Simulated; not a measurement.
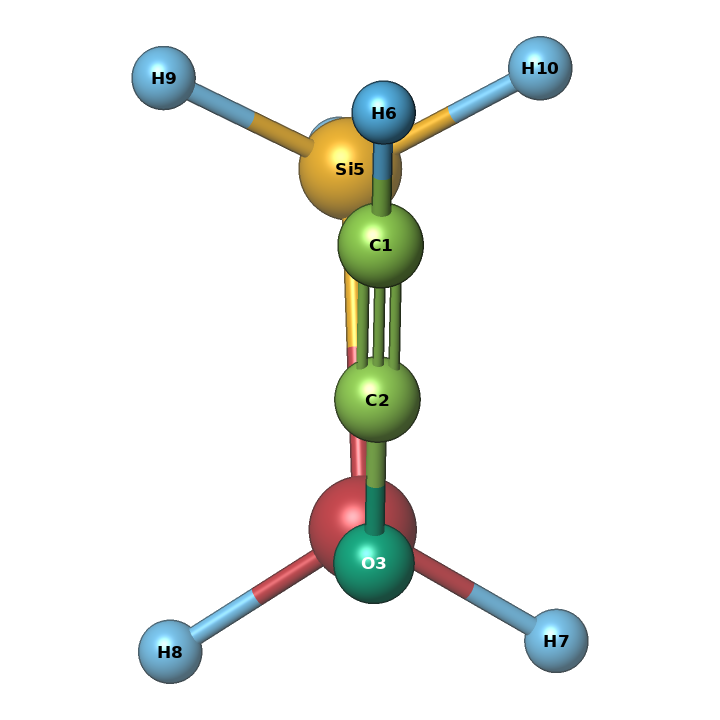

Ge4 lies behind O3. The molecule seen nearly along the O3–Ge4 bond, O3 in front. Atoms fade into the background with distance from the viewer. The geometry was computed by an optimisation with PBE0-D4/def2-TZVP. No frequency run is at hand to confirm it as a minimum.

> What is the torsion angle C2–O3–Ge4–Si5? The sign is positive where the front bond must turn clockwise to cover the back bond.

−1°, synperiplanar (eclipsed).

A run of the PBE0-D4/def2-TZVP relaxation behind this (11 atoms in its input) took 33 s of wall time on 4 threads of Arm Neoverse V1. The host was shared, so the time is rough. The program was a development build.
